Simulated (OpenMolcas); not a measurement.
**InH₃: excited-state calculation (part 1 of 3)**

System: InH₃, SMILES [InH3].
Method: CASPT2/ANO-R1, sfX2C (OpenMolcas 26.06).

Some settings of this run were made unusual or wrong on purpose. The geometry comes from this level: PBE0-D4/def2-TZVP.

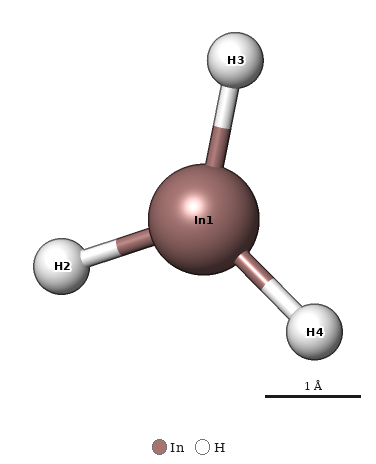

**Figure 1.** The input geometry (ball-and-stick view, seen at a tilt; atoms are numbered from 1 in the order of the input). Sticks mark near contacts. Bond lengths as drawn: H–In 1.72 Å.

The input:
```
* H3In CASPT2

&GATEWAY
 XBAS
 In.ANO-R1
 H.ANO-R1
 End of Basis
 ZMAT
 In1
 H2 1 1.724079
 H3 1 1.723989 2 120.00054
 H4 1 1.724057 3 119.99935 2 179.99752
 End of ZMAT
 RICD
 Finite
 RX2C

&SEWARD

&RASSCF
 FileOrb
 $CurrDir/step2.RasOrb
 Spin
 1
 Nactel
 6 0 0
 Inactive
 23
 Ras2
 6
 CIRoot
 3 3 1
 OrbListing
 Nothing
 OrbAppear
 Compact

&CASPT2
 Multistate
 all
 Shift
 5
```

Hardware: 1 thread of Intel Xeon @ 2.50GHz (Skylake/Cascade Lake), 176 GiB of memory available, shared host.

Launched with:
```bash
export MOLCAS_MEM=1860
pymolcas step10.input > step10.log
```

The program's output:
```
--- Start Module: gateway ---

                                              &GATEWAY

                       available to each process: 1.9 GB of memory, 1 thread

++    Symmetry information:
      ---------------------

                    Character Table for C1

                             E
                    a        1  x, y, xy, Rz, z, xz, Ry, yz, Rx, I
--

++    Basis set information:
      ----------------------

      Basis set label: IN.ANO-R...6S5P3D1F.

      Electronic valence basis set:
      ------------------
      Associated Effective Charge  49.000000 au
      Associated Actual Charge     49.000000 au
      Nuclear Model: Finite nucleus - Gaussian distribution
        Gaussian exponent, Xi/bohr**(-2):  1.95486E+08

      Shell  nPrim  nBasis  Cartesian Spherical Contaminant
         s      23       6        X
         p      18       5        X
         d      12       3                 X
         f       6       1                 X

      Basis set label: H.ANO-R...2S1P.

      Electronic valence basis set:
      ------------------
      Associated Effective Charge   1.000000 au
      Associated Actual Charge      1.000000 au
      Nuclear Model: Finite nucleus - Gaussian distribution
        Gaussian exponent, Xi/bohr**(-2):  2.12482E+09

      Shell  nPrim  nBasis  Cartesian Spherical Contaminant
         s       7       2        X
         p       4       1        X
--

++    Molecular structure info:
      -------------------------

                    ************************************************
                    **** Cartesian Coordinates / bohr, angstrom ****
                    ************************************************

     Center  Label                x              y              z                     x              y              z
        1      IN1              0.000000       0.000000       0.000000              0.000000       0.000000       0.000000
        2      H2               0.000000       0.000000       3.258037              0.000000       0.000000       1.724079
        3      H3               2.821380       0.000000      -1.628960              1.493010       0.000000      -0.862009
        4      H4              -2.821504       0.000122      -1.629003             -1.493076       0.000065      -0.862031

                    ***************************************
                    *    InterNuclear Distances / bohr    *
                    ***************************************

               1 IN1           2 H2            3 H3            4 H4
    1 IN1      0.000000
    2 H2       3.258037        0.000000
    3 H3       3.257867        5.642954        0.000000
    4 H4       3.257996        5.643053        5.642884        0.000000

                    *******************************************
                    *    InterNuclear Distances / angstrom    *
                    *******************************************

               1 IN1           2 H2            3 H3            4 H4
    1 IN1      0.000000
    2 H2       1.724079        0.000000
    3 H3       1.723989        2.986123        0.000000
    4 H4       1.724057        2.986175        2.986086        0.000000
--

            Nuclear Potential Energy             45.65180374 au

--- Stop Module: gateway /rc=_RC_ALL_IS_WELL_ ---
--- Module gateway spent 11 seconds ---

--- Start Module: seward ---

                                              &SEWARD

                       available to each process: 1.9 GB of memory, 1 thread

               SEWARD will generate:
                  Multipole Moment integrals up to order  2
                  Kinetic Energy integrals
                  Nuclear Attraction integrals (finite nuclei - Gaussian type)
                  One-Electron Hamiltonian integrals
                  Velocity integrals
                  Relativistic X2C integrals
                  Orbital angular momentum around ( -0.0000   0.0000   0.0000 )
                  Velocity quadrupole around ( -0.0000   0.0000   0.0000 )
                  RI decomposed two-electron repulsion integrals stored Cholesky style
                   - acCD auxiliary basis
                   - CD Threshold:   1.00E-04

                   Integrals are discarded if absolute value <: 1.00E-14
                   Integral cutoff threshold is set to       <: 1.00E-16

            Nuclear Potential Energy             45.65180374 au

      Basis set specifications :
      Symmetry species         a
      Basis functions           58

--- Stop Module: seward /rc=_RC_ALL_IS_WELL_ ---
--- Module seward spent 3 seconds ---

--- Start Module: rasscf ---

                                              &RASSCF

                       available to each process: 1.9 GB of memory, 1 thread

      Header of the ONEINT file:
      --------------------------

      OrdInt status: non-squared

      Cartesian coordinates in angstrom:
      -----------------------------------------------------
      No.  Label        X            Y            Z
      -----------------------------------------------------
       1   IN1        0.00000000   0.00000000   0.00000000
       2   H2         0.00000000   0.00000000   1.72407900
       3   H3         1.49301015   0.00000000  -0.86200857
       4   H4        -1.49307550   0.00006463  -0.86203137
      -----------------------------------------------------
      Nuclear repulsion energy =   45.65180374

++    Wave function specifications:
      -----------------------------

      Number of closed shell electrons          46
      Number of electrons in active shells       6
      Max number of holes in RAS1 space          0
      Max nr of electrons in RAS3 space          0
      Number of inactive orbitals               23
      Number of active orbitals                  6
      Number of secondary orbitals              29
      Spin quantum number                      0.0
      State symmetry                             1
--

++    Orbital specifications:
      -----------------------

      Symmetry species                           1
                                                 a
      Frozen orbitals                            0
      Inactive orbitals                         23
      Active orbitals                            6
      RAS1 orbitals                              0
      RAS2 orbitals                              6
      RAS3 orbitals                              0
      Secondary orbitals                        29
      Deleted orbitals                           0
      Number of basis functions                 58
--

++    CI expansion specifications:
      ----------------------------

      Number of CSFs                           175
      Number of spin combinations              210
      Number of determinants                   400
      Number of root(s) required                 3
      Root chosen for geometry opt.              3
      CI roots used                              1     2     3
      weights                                0.333 0.333 0.333
      highest root included in the CI            3
      max. size of the explicit Hamiltonian    175
--

++    Optimization specifications:
      ----------------------------

      RASSCF algorithm: LK RI/DF
      Maximum number of macro iterations       200
      Maximum number of SX iterations          100
      Threshold for RASSCF energy            1.000E-08
      Threshold for max MO rotation          1.000E-01
      Threshold for max BLB element          1.000E-04
      Level shift parameter                  5.000E-01
      Make Quasi-Newton update
--

      The MO-coefficients are taken from the file:
      step2.RasOrb
      Title: RASSCF average (pseudo-natural) orbitals

      Total molecular charge    0.00

      ************************************************************************************************************************
      *                                            Wave function control section                                             *
      ************************************************************************************************************************

                                         RASSCF iterations: Energy and convergence statistics
                                         ----------------------------------------------------

          iter iter root      energy       change     param      element    value   shift minimum  type update hh:mm:ss
 Nr of preliminary CI iterations:   1
      Total energies have been shifted. Add                -5000.00 au
        1   1    3    0  -879.91035005    0.00E+00  -5.11E-06   19  28 1 -2.23E-06   0.28   0.00    SX    NO    0:00:00
        2   1    3    0  -879.91035005   -1.30E-10  -2.33E-06   19  28 1 -9.94E-07   0.28   0.00    SX    NO    0:00:00
        3   1    3    0  -879.91035005   -1.18E-11  -1.34E-06   19  28 1 -4.13E-07   0.28   0.00    SX    NO    0:00:00
        4   1    2    0  -879.91035005    2.36E-11  -8.89E-07   24  31 1  2.32E-07   0.28   0.00    SX    NO    0:00:00
      Convergence after  4 iterations
        5   1    2    0  -879.91035005    1.82E-12  -8.89E-07   24  31 1  1.41E-07   0.28   0.00    SX    NO    0:00:00

      ************************************************************************************************************************
                                                      Wave function printout:
                       occupation of active orbitals, and spin coupling of open shells (u,d: Spin up or down)
      ************************************************************************************************************************

      Note: transformation to natural orbitals
      has been made, which may change the order of the CSFs.

      printout of CI-coefficients larger than  0.05 for root  1
      energy=   -5880.030704
      conf/sym  111111     Coeff  Weight
             1  222000  -0.98180 0.96393
             6  2u20d0   0.05294 0.00280
            18  2udud0   0.07127 0.00508
            29  202200   0.08881 0.00789
            31  202020   0.05708 0.00326
            36  ud2ud0   0.08820 0.00778

      printout of CI-coefficients larger than  0.05 for root  2
      energy=   -5879.853188
      conf/sym  111111     Coeff  Weight
             7  2u200d   0.95632 0.91455
            20  2udu0d   0.13240 0.01753
            27  u2d0ud   0.05661 0.00320
            33  2020ud   0.11807 0.01394
            38  ud2u0d   0.15811 0.02500
            45  0220ud   0.05281 0.00279
            48  2uud0d  -0.07140 0.00510
           114  0u220d   0.06698 0.00449

      printout of CI-coefficients larger than  0.05 for root  3
      energy=   -5879.847158
      conf/sym  111111     Coeff  Weight
             4  22u00d   0.05090 0.00259
            10  u2200d  -0.96399 0.92928
            21  2ud0ud  -0.05798 0.00336
            26  u2du0d  -0.11178 0.01249
            32  202u0d  -0.10953 0.01200
            39  ud20ud  -0.05707 0.00326
            51  u2ud0d   0.05679 0.00322
            55  uu20dd   0.08275 0.00685
           100  uududd   0.07454 0.00556
           106  u0220d   0.08887 0.00790
           109  u0202d   0.05493 0.00302

      Natural orbitals and occupation numbers for root  1
      sym 1:   1.973472   1.963694   1.996953   0.038549   0.022981   0.004352

      Natural orbitals and occupation numbers for root  2
      sym 1:   1.916485   1.004429   1.995800   0.072024   0.011262   1.000000

      Natural orbitals and occupation numbers for root  3
      sym 1:   1.012985   1.929959   1.965473   0.060073   0.031510   1.000000

      ************************************************************************************************************************
      *                                                    Final results                                                     *
      ************************************************************************************************************************

++    Final optimization conditions:
      ------------------------------

      Average CI energy                           -5879.91035005
      RASSCF energy for state  3                  -5879.84715818
      Super-CI energy                                -0.00000000
      RASSCF energy change                            0.00000000
      Max change in MO coefficients              -1.426E-06
      Max non-diagonal density matrix element    -8.893E-07
      Maximum BLB matrix element                  1.411E-07
      (orbital pair  24,  31 in symmetry   1)
      Norm of electronic gradient            1.282E-01
--

      Final state energy(ies):
      ------------------------

::    RASSCF root number  1 Total energy:  -5880.03070388
::    RASSCF root number  2 Total energy:  -5879.85318811
::    RASSCF root number  3 Total energy:  -5879.84715818
      Von Neumann Entropy (Root   1) =  0.25025

      Mulliken population analysis for root number:  1
      -----------------------------------------------

++    Molecular charges:
      ------------------

      Mulliken charges per centre
      ---------------------------

                IN1     H2      H3      H4
      Total   48.1464  1.2456  1.2456  1.3623

      N-E      0.8536 -0.2456 -0.2456 -0.3623

      Total electronic charge=   52.000000

      Total            charge=   -0.000000
--

      Expectation values of various properties for root number:  1
      -----------------------------------------------------------

++    Molecular properties:
      ---------------------

      Charge (e):
                      =   -0.0000
      Dipole Moment (debye):
      Origin of the operator (angstrom)=   -0.0000    0.0000    0.0000
                   X=  5.5589E-01               Y= -1.2155E-04               Z=  3.2075E-01           Total=  6.4179E-01
      Quadrupole Moment (debye*angstrom):
      Origin of the operator (angstrom)=   -0.0000    0.0000    0.0000
                  XX= -3.2769E+01              XY=  2.0291E-04              XZ= -2.0678E-01              YY= -2.4158E+01
                  YZ=  1.1715E-04              ZZ= -3.2530E+01
      In traceless form (debye*angstrom)
                  XX= -4.4246E+00              XY=  3.0437E-04              XZ= -3.1017E-01              YY=  8.4917E+00
                  YZ=  1.7573E-04              ZZ= -4.0671E+00
--

      LoProp population analysis for root number:  1
      -----------------------------------------------

++    LoProp analysis:
      ----------------

++    Static properties:
      ------------------

      LoProp Charges per center

                   IN1      H2       H3       H4
      Nuclear     49.0000   1.0000   1.0000   1.0000
      Electronic -48.3597  -1.1944  -1.1944  -1.2514

      Total        0.6403  -0.1944  -0.1944  -0.2514
--

      Natural Bond Order analysis for root number:  1

++    Natural Bond Order analysis
      ---------------------------
      Based on LoProp computed density
      -------------------------------------------------------------------------------------
      Atom A       Atom B       Bond Order
      -------------------------------------------------------------------------------------
      NBO located      1.017 non-bonded electrons on atom IN1
      NBO located      1.006 non-bonded electrons on atom IN1
      NBO located      1.005 non-bonded electrons on atom IN1
      NBO located      0.995 non-bonded electrons on atom IN1
      NBO located      0.994 non-bonded electrons on atom IN1
      NBO located      0.994 non-bonded electrons on atom IN1
      NBO located      0.999 non-bonded electrons on atom IN1
      NBO located      1.000 non-bonded electrons on atom IN1
      NBO located      1.000 non-bonded electrons on atom IN1
      NBO located      1.000 non-bonded electrons on atom IN1
      NBO located      1.000 non-bonded electrons on atom IN1
      NBO located      1.000 non-bonded electrons on atom IN1
      NBO located      1.000 non-bonded electrons on atom IN1
      NBO located      1.000 non-bonded electrons on atom IN1
      NBO located      1.000 non-bonded electrons on atom IN1
      NBO located      1.000 non-bonded electrons on atom IN1
      NBO located      1.000 non-bonded electrons on atom IN1
      NBO located      1.000 non-bonded electrons on atom IN1
      NBO located      1.000 non-bonded electrons on atom IN1
      NBO located      1.000 non-bonded electrons on atom IN1
      NBO located      1.000 non-bonded electrons on atom IN1
      NBO located      1.000 non-bonded electrons on atom IN1
      NBO located      1.000 non-bonded electrons on atom IN1
      The remaining    3.800 electrons are to be considered as diffuse
--

--

      Von Neumann Entropy (Root   2) =  1.27578

      Mulliken population analysis for root number:  2
      -----------------------------------------------

++    Molecular charges:
      ------------------

      Mulliken charges per centre
      ---------------------------

                IN1     H2      H3      H4
      Total   48.6186  1.0270  1.0272  1.3272

      N-E      0.3814 -0.0270 -0.0272 -0.3272

      Total electronic charge=   52.000000

      Total            charge=   -0.000000
--

      Expectation values of various properties for root number:  2
      -----------------------------------------------------------

++    Molecular properties:
      ---------------------
```

Timing: the OpenMolcas run behind this (4 atoms in its input) needed 19 s of wall time on one thread of Intel Xeon Platinum 8259CL (Skylake/Cascade Lake). The machine was shared with other jobs.
